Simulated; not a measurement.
# 1T-HfSSe monolayer in a perpendicular field, part 2 of 3

Wanted: the out-of-plane response of the 1T-HfSSe monolayer. A positive field points along +c.

Plane-wave DFT, PBE-D3(BJ), built-in PAW (the session's first sound run).

So far. Step 2 (Relaxation): The lattice constant a goes from 3.700 to 3.675 Å.

## 3. Atoms held, field 0

A sawtooth potential applies the field, turning back in the middle of the vacuum. With the dipole correction the typed value is the field outside the slab. The induced dipole is small, so the SCF threshold is tight.

The cell differs from the one that the last finished run ended in (c 37.762 → 21.037 Å).

input.yaml

```yaml
crystal:
  lattice:
    - [3.6745319961, 0.0, 0.0]
    - [-1.837265998, 3.1822380556, 0.0]
    - [0.0, 0.0, 21.0368848349]
  atoms:
    - { symbol: Se, position: [0.6666666667, 0.3333333333, 0.4278199967] }
    - { symbol: Hf, position: [0.0, 0.0, 0.5055679136] }
    - { symbol: S, position: [0.3333333333, 0.6666666667, 0.5721800033] }
kpoints:
  mp_grid: { grid: [18, 18, 1] }
  band_path:
    path: [[0, 0, 0], [0.5, 0, 0], [0.33333333, 0.33333333, 0], [0, 0, 0]]
    npoints: 16
hamiltonian:
  xc: pbe
  dispersion: d3bj
scf:
  occupations: { method: fermi_dirac, width: 0.02585 }
  convergence: { dr2_threshold: 1.0e-10 }
efield:
  axis: 3
  dipole_correction: true
  ramp_position: 0.97
  ramp_width: 0.06
  amplitude: 0
output:
  dos: { projected: true, e_range: [-6, 5] }
  bader: true
  write_potential: true
  write_density: true
  volumetric_format: npy
  elf: true
```

Started as:

```
$ dft run input.yaml --threads 4 --pin off --max-ram 6144MiB --backend cpu --events-out ev --progress --plain --runs-dir out
```

Numbers of over 12 decimals in the logs are rounded to 6 here.

The log of the run:

```text
[...]
Crystal: 3 atoms, lattice volume = 245.989 Å³
Basis set: ecut = 420 eV, 4799 PW (Γ)
Bands: 29, of which v1, the nominal top of the filled ones, is band 24 counted from 1 (23 counted from 0)
Symmetry: 6 space group operations
[...]
k-points: 37 of 324 (time reversal used)
[...]
SCF iter   1: F=—  HF=-22097.590137 eV  |F-HF|=—  |Δ(HF+E_count)|=         —  Δρ=1.20e-3  dr2=2.39e-2  ethr=1.77e-3  p=-0.012 e·Å  D=-9.03e-3 V/Å  ΔV_dip=0.19 eV  dr2_dipole=5.59e-3  V_vac-E_F(+/−)=5.42/5.23 eV  ⟨swp⟩=8.0  Hψ=4985  notcnv=0
efield: sawtooth ramp at fractional position 0.9700 (set: `efield.ramp_position`, or a place that a band, a saddle search or an elastic batch's reference lends), width 0.0600; the density the first Hamiltonian is built on has a dipole p = -0.012 e·Å; the dipole correction subtracts the counter field D = -9.03e-3 V/Å, which shifts the + side's vacuum level by +0.19 eV against the − side's; the planar-averaged density in the ramp window peaks in size at 1.0e-5 e/Å³
[...]
SCF iter   2: F=—  HF=-22097.592742 eV  |F-HF|=—  |Δ(HF+E_count)|=   2.60e-3  Δρ=1.47e-3  dr2=3.67e-2  ethr=4.99e-5  p=0.017 e·Å  D=1.25e-2 V/Å  ΔV_dip=-0.26 eV  dr2_dipole=9.05e-3  V_vac-E_F(+/−)=5.22/5.48 eV  ⟨swp⟩=3.6  Hψ=2112  notcnv=0  defer=29
[...]
SCF iter  10: F=-22097.588637 eV  HF=-22097.588637 eV  |F-HF|=9.46e-11  |Δ(HF+E_count)|=   1.19e-9  Δρ=1.34e-7  dr2=3.33e-11  ethr=1.00e-12  p=0.001 e·Å  D=5.56e-4 V/Å  ΔV_dip=-0.01 eV  dr2_dipole=3.89e-14  V_vac-E_F(+/−)=5.36/5.37 eV  ⟨swp⟩=8.4  Hψ=3493  notcnv=0
SCF 1 converged in 10 iterations: F = -22097.588637 eV  dr2 = 3.33e-11
[...]
NSCF: frozen V_eff on 49 k-points
efield: sawtooth ramp at fractional position 0.9700 (kept from the solve that this one continues, or follows in the run), width 0.0600; the density the first Hamiltonian is built on has a dipole p = 0.001 e·Å; the dipole correction subtracts the counter field D = 5.56e-4 V/Å, which shifts the + side's vacuum level by -0.01 eV against the − side's; the planar-averaged density in the ramp window peaks in size at 6.9e-6 e/Å³
WARN: The output density's exchange-correlation potential varies sharply where the density is thin. Do not read a vacuum level from v_tot or v_xc, or from such a field of the output density. On a cell that repeats whose density bears no net charge and no dipole along the vacuum's axis use v_es (v_loc + v_h of the components); under efield.dipole_correction with no amplitude use v_es + v_field, which holds any externa [...]
SCF converged after 10 iterations
Free energy (F): -22097.588637 eV
[...]
Internal energy: -22097.588637 eV  (E = F + TS)
E sigma→0 (E₀):  -22097.588637 eV
Entropy (-TS):   -0.000000 eV (-0.000 meV/atom)
Fermi energy:    -0.819192 eV
Dipole field:    D = 0.000556 V/Å  (p = 0.000756 e·Å, saw-weighted, corrected)
Work function:   Φ+ = 5.3587 eV   Φ− = 5.3704 eV
Levels:          The Fermi level and band energies are counted from a zero that moves with the ramp; work functions are not
[...]
--- Band table (eV; the first three rows and the last of 37) ---
  k-point 0: bands = [... 20 lower, -4.0392, -2.4611, -1.1688, -1.1688, 0.4307, 0.4307, 1.0057, 3.3703, ... 1 higher]
  k-point 1: bands = [... 20 lower, -4.0239, -2.3785, -1.4583, -1.2818, 0.4633, 0.5631, 1.0969, 3.4853, ... 1 higher]
  k-point 2: bands = [... 20 lower, -3.9825, -2.2773, -2.0243, -1.5317, 0.4148, 0.8673, 1.3255, 3.3118, ... 1 higher]
  k-point 36: bands = [... 20 lower, -4.7584, -3.4952, -3.3794, -3.2871, 1.1860, 1.7321, 1.9828, 4.0487, ... 1 higher]
--- Bader charges: 3 sites ---
  site symbol  charge [e]  shift [e]
     0     Se     -0.9595     0.0006
     1     Hf      2.0484     0.0010
     2      S     -1.0889     0.0003
  estimated error of the sums over rays = 9.3e-4 e
```

Wall time 23 s (4 threads of Intel Xeon Platinum 8175M at 2.50GHz (Skylake/Cascade Lake), shared host); peak memory 0.77 GiB; 91 s of CPU time.

Reading the cycles: dr2 is the Hartree energy of the density residual (eV), the measure of convergence; HF is the Harris–Foulkes estimate of the energy, which meets the free energy F at convergence.

Numbers from this step:

| Property | Result |
| --- | --- |
| dipole along the normal | 7.56e-4 e·Å |
| gap along the path | 0.7274 eV |
| smallest direct gap along the path | 1.600 eV |
| ionisation energy, upper face | 5.708 eV |
| electron affinity, upper face | 4.981 eV |
| gap, the smaller of path and mesh | 0.7274 eV |

Running mean over a fixed 2.8 Å (it still follows the layers) of the planar mean; the ramp of the sawtooth is left out. The electron's electrostatic potential energy less the Fermi level by z:

```tsv
z (Å)	electron's electrostatic potential energy less the Fermi level (eV)
3	5.37
4	5.37
5	5.37
6	5.33
7	4.54
8	1.66
9	-2.50
10	-6.53
11	-7.53
12	-4.14
13	0.885
14	4.62
15	5.33
16	5.36
17	5.36
18	5.36
```

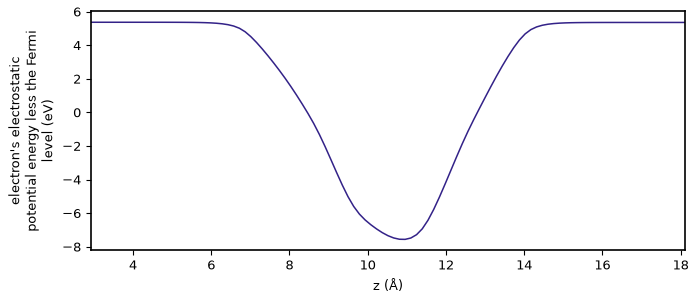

Electron's electrostatic potential energy less the Fermi level against z.

The density of states has structure finer than the step of the table below, so its rows give means over 0.5 eV, whole bins alone (the curve runs from -6 to 2.35 eV). Peaks (eV: height): -3.90: 10.1, -3.11: 11.4, -3.05: 11.0, -2.66: 4.48, -2.00: 5.02, -1.51: 4.02, -1.23: 5.04.

Table of density of states by energy, zero at the Fermi level of the run, which the smearing sets inside the gap; means over each step:

```tsv
energy (eV)	density of states (states/eV a cell)
-5.5	0.397
-5.0	1.53
-4.5	2.03
-4.0	3.72
-3.5	1.94
-3.0	5.24
-2.5	1.89
-2.0	2.84
-1.5	2.92
-1.0	1.12
-0.5	0.239
0.0	0
0.5	0.773
1.0	1.46
1.5	1.89
2.0	1.43
```

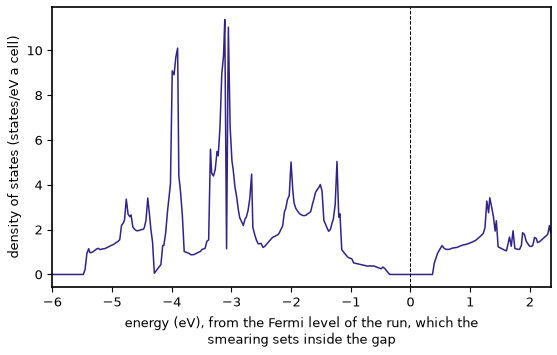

Density of states, plotted against energy.

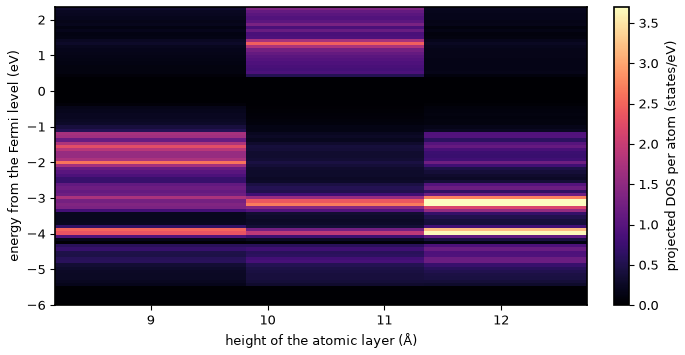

Projected DOS per atom over height of the atomic layer and energy from the Fermi level. Layers: Se Hf S from below.

Electronic bands along the path, in eV, zero at the Fermi level of the run, which the smearing sets inside the gap:

```tsv
point	band 21	band 22	band 23	band 24	band 25	band 26	band 27	band 28
Γ	-3.22	-1.64	-0.35	-0.35	1.25	1.25	1.82	4.19
M	-3.11	-3.05	-2.02	-1.48	0.38	3.21	3.31	5.07
K	-3.94	-2.68	-2.56	-2.47	2.01	2.55	2.80	4.87
Γ	-3.22	-1.64	-0.35	-0.35	1.25	1.25	1.82	4.19
```

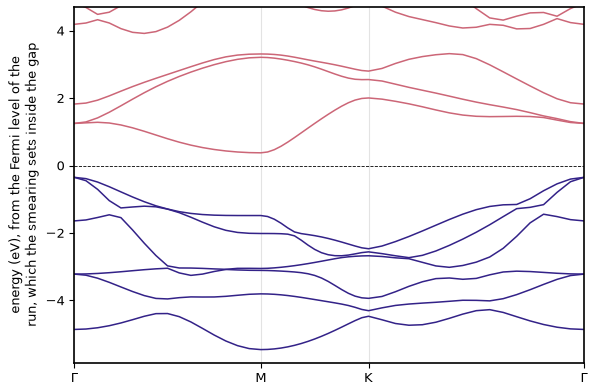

Electronic bands along the path; lines of filled and empty bands in two colours.

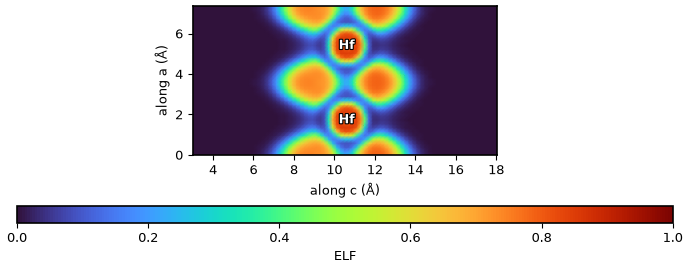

ELF in the ca plane at fractional y = 0.000, with atoms of Hf within 0.2 Å of it. It is the smooth field of the valence electrons, not physical close to the nuclei. The map starts off the cell's origin, so that atoms lie inside it. The far vacuum is left out of the map.

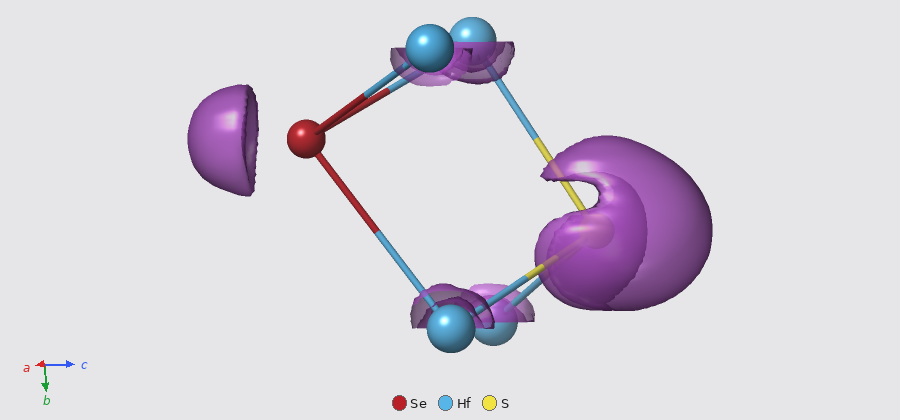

Surface of ELF = 0.84.

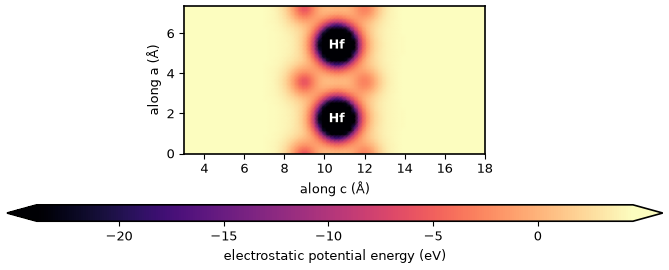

Electrostatic potential energy in the ca plane at fractional y = 0.000, with atoms of Hf within 0.2 Å of it. With pseudopotentials it is smooth inside the atoms' cores, unlike the true potential. The map starts off the cell's origin, so that atoms lie inside it. The far vacuum is left out of the map.

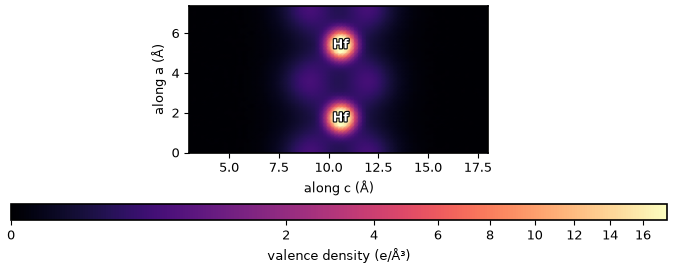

Valence density in the ca plane at fractional y = 0.000, with atoms of Hf within 0.2 Å of it. It is the smooth field of the valence electrons, not physical close to the nuclei. The map starts off the cell's origin, so that atoms lie inside it. The colour scale is stretched toward low values. The far vacuum is left out of the map.

The gap is 0.73 eV, with the valence edge 5.71 eV and the conduction edge 4.98 eV under the upper vacuum level. Spin-orbit coupling, left out in this run, matters for the bands of elements this heavy.

## 4. Atoms held, field 0.03 V/Å

input.yaml: that of step 3 with these lines changed.

```diff
@@ -25,6 +25,4 @@
   ramp_width: 0.06
-  amplitude: 0
+  amplitude: 0.03
 output:
-  dos: { projected: true, e_range: [-6, 5] }
-  bader: true
   write_potential: true
@@ -32,2 +30 @@
   volumetric_format: npy
-  elf: true
```

The log of the run:

```text
[...]
Crystal: 3 atoms, lattice volume = 245.989 Å³
Basis set: ecut = 420 eV, 4799 PW (Γ)
Bands: 29, of which v1, the nominal top of the filled ones, is band 24 counted from 1 (23 counted from 0)
Symmetry: 6 space group operations
[...]
k-points: 37 of 324 (time reversal used)
[...]
k-point 0: bands = [... 20 lower, -4.0396, -2.4637, -1.1712, -1.1712, 0.4293, 0.4293, 1.0049, 3.3621, ... 1 higher]
  k-point 1: bands = [... 20 lower, -4.0243, -2.3810, -1.4607, -1.2841, 0.4619, 0.5617, 1.0962, 3.4784, ... 1 higher]
  k-point 2: bands = [... 20 lower, -3.9829, -2.2795, -2.0270, -1.5341, 0.4135, 0.8659, 1.3246, 3.3118, ... 1 higher]
  k-point 36: bands = [... 20 lower, -4.7617, -3.4931, -3.3815, -3.2925, 1.1851, 1.7300, 1.9811, 4.0448, ... 1 higher]
[key lines of the parts left out:]
SCF converged after 12 iterations
Free energy (F): -22097.588804 eV
Fermi energy:    -0.820755 eV
Dipole field:    D = 0.007639 V/Å  (p = 0.010385 e·Å, saw-weighted, corrected)
```

The job ended after 11 s (4 threads; peak memory 0.74 GiB; 42 s of CPU time).

The dipole is 0.0104 e·Å, and the gap 0.729 eV.

## 5. Atoms held, field -0.03 V/Å

input.yaml: that of step 4 with these lines changed.

```diff
@@ -25,3 +25,3 @@
   ramp_width: 0.06
-  amplitude: 0.03
+  amplitude: -0.03
 output:
```

The log of the run:

```text
[...]
Crystal: 3 atoms, lattice volume = 245.989 Å³
Basis set: ecut = 420 eV, 4799 PW (Γ)
Bands: 29, of which v1, the nominal top of the filled ones, is band 24 counted from 1 (23 counted from 0)
Symmetry: 6 space group operations
[...]
k-points: 37 of 324 (time reversal used)
[...]
k-point 0: bands = [... 20 lower, -4.0388, -2.4585, -1.1666, -1.1666, 0.4319, 0.4319, 1.0063, 3.3740, ... 1 higher]
  k-point 1: bands = [... 20 lower, -4.0235, -2.3760, -1.4560, -1.2796, 0.4646, 0.5644, 1.0976, 3.4865, ... 1 higher]
  k-point 2: bands = [... 20 lower, -3.9823, -2.2752, -2.0216, -1.5294, 0.4160, 0.8687, 1.3263, 3.3108, ... 1 higher]
  k-point 36: bands = [... 20 lower, -4.7552, -3.4974, -3.3773, -3.2818, 1.1869, 1.7342, 1.9844, 4.0524, ... 1 higher]
[key lines of the parts left out:]
SCF converged after 12 iterations
Free energy (F): -22097.588759 eV
Fermi energy:    -0.817694 eV
Dipole field:    D = -0.006526 V/Å  (p = -0.008872 e·Å, saw-weighted, corrected)
```

It took 11 s on 4 threads; peak memory 0.74 GiB.

The dipole is -0.00887 e·Å, and the gap 0.726 eV.

## 6. Single point, field 0.15 V/Å

input.yaml: that of step 5 with these lines changed.

```diff
@@ -25,3 +25,3 @@
   ramp_width: 0.06
-  amplitude: -0.03
+  amplitude: 0.15
 output:
```

The log of the run:

```text
[...]
Crystal: 3 atoms, lattice volume = 245.989 Å³
Basis set: ecut = 420 eV, 4799 PW (Γ)
Bands: 29, of which v1, the nominal top of the filled ones, is band 24 counted from 1 (23 counted from 0)
Symmetry: 6 space group operations
[...]
k-points: 37 of 324 (time reversal used)
[...]
k-point 0: bands = [... 20 lower, -4.0421, -2.4751, -1.1812, -1.1812, 0.4233, 0.4233, 1.0011, 3.2824, ... 1 higher]
  k-point 1: bands = [... 20 lower, -4.0267, -2.3922, -1.4708, -1.2942, 0.4558, 0.5555, 1.0923, 3.3897, ... 1 higher]
  k-point 2: bands = [... 20 lower, -3.9849, -2.2891, -2.0389, -1.5443, 0.4076, 0.8594, 1.3196, 3.3020, ... 1 higher]
  k-point 36: bands = [... 20 lower, -4.7756, -3.4855, -3.3906, -3.3148, 1.1808, 1.7207, 1.9735, 4.0284, ... 1 higher]
[key lines of the parts left out:]
SCF converged after 13 iterations
Free energy (F): -22097.592362 eV
Fermi energy:    -0.827718 eV
Dipole field:    D = 0.035984 V/Å  (p = 0.048918 e·Å, saw-weighted, corrected)
```

Elapsed: 12 s, on 4 threads; peak memory 0.71 GiB; 45 s of CPU time.

The dipole is 0.0489 e·Å, and the gap 0.735 eV.

## 7. Single point, field 0.25 V/Å

input.yaml: that of step 6 with these lines changed.

```diff
@@ -25,3 +25,3 @@
   ramp_width: 0.06
-  amplitude: 0.15
+  amplitude: 0.25
 output:
```

The log of the run:

```text
[...]
Crystal: 3 atoms, lattice volume = 245.989 Å³
Basis set: ecut = 420 eV, 4799 PW (Γ)
Bands: 29, of which v1, the nominal top of the filled ones, is band 24 counted from 1 (23 counted from 0)
Symmetry: 6 space group operations
[...]
k-points: 37 of 324 (time reversal used)
[...]
k-point 0: bands = [... 20 lower, -4.0451, -2.4856, -1.1905, -1.1905, 0.4174, 0.4174, 0.9966, 3.1389, ... 1 higher]
  k-point 1: bands = [... 20 lower, -4.0296, -2.4025, -1.4802, -1.3034, 0.4498, 0.5495, 1.0876, 3.2244, ... 1 higher]
  k-point 2: bands = [... 20 lower, -3.9876, -2.2981, -2.0497, -1.5536, 0.4018, 0.8532, 1.3139, 3.2655, ... 1 higher]
  k-point 36: bands = [... 20 lower, -4.7882, -3.4799, -3.3990, -3.3342, 1.1763, 1.7120, 1.9662, 4.0136, ... 1 higher]
[key lines of the parts left out:]
SCF converged after 13 iterations
Free energy (F): -22097.598859 eV
Fermi energy:    -0.834382 eV
Dipole field:    D = 0.059619 V/Å  (p = 0.081047 e·Å, saw-weighted, corrected)
```

Elapsed: 12 s, on 4 threads; peak memory 0.74 GiB.

The dipole is 0.0810 e·Å, and the gap 0.740 eV.

## 8. Atoms held, field -0.25 V/Å

input.yaml: that of step 7 with these lines changed.

```diff
@@ -25,4 +25,6 @@
   ramp_width: 0.06
-  amplitude: 0.25
+  amplitude: -0.25
 output:
+  dos: { projected: true, e_range: [-6, 5] }
+  bader: true
   write_potential: true
@@ -30 +32,2 @@
   volumetric_format: npy
+  elf: true
```

The log of the run:

```text
[...]
Crystal: 3 atoms, lattice volume = 245.989 Å³
Basis set: ecut = 420 eV, 4799 PW (Γ)
Bands: 29, of which v1, the nominal top of the filled ones, is band 24 counted from 1 (23 counted from 0)
Symmetry: 6 space group operations
[...]
k-points: 37 of 324 (time reversal used)
[...]
k-point 2: bands = [... 20 lower, -3.9828, -2.2619, -2.0040, -1.5148, 0.4227, 0.8765, 1.3284, 3.2567, ... 1 higher]
  k-point 36: bands = [... 20 lower, -4.7341, -3.5152, -3.3641, -3.2451, 1.1908, 1.7470, 1.9939, 4.0775, ... 1 higher]
--- Bader charges: 3 sites ---
  site symbol  charge [e]  shift [e]
     0     Se     -0.9468     0.0006
     1     Hf      2.0475     0.0010
     2      S     -1.1007     0.0003
  estimated error of the sums over rays = 9.6e-4 e
[key lines of the parts left out:]
SCF converged after 12 iterations
Free energy (F): -22097.598477 eV
Fermi energy:    -0.808868 eV
Dipole field:    D = -0.058460 V/Å  (p = -0.079472 e·Å, saw-weighted, corrected)
```

It took 24 s on 4 threads; peak memory 0.75 GiB; 93 s of CPU time.

The dipole is -0.0795 e·Å, and the gap 0.715 eV.

[end of part 2 of 3]

[Logs are printed without paths, hosts, clocks, repeated set-up lines and the standing remarks that a program may print on its own settings, such as how far it seeks lower states.]

[Hosts, paths, dates, database ids (printed as entryN), source tags and the programs' standing remarks are cut or masked in the printed files.]

[Maps of the electrostatic potential energy from the program leave out the sawtooth potential of an applied field or a dipole correction, so their vacuum need not be flat; planar profiles and work functions include it.]
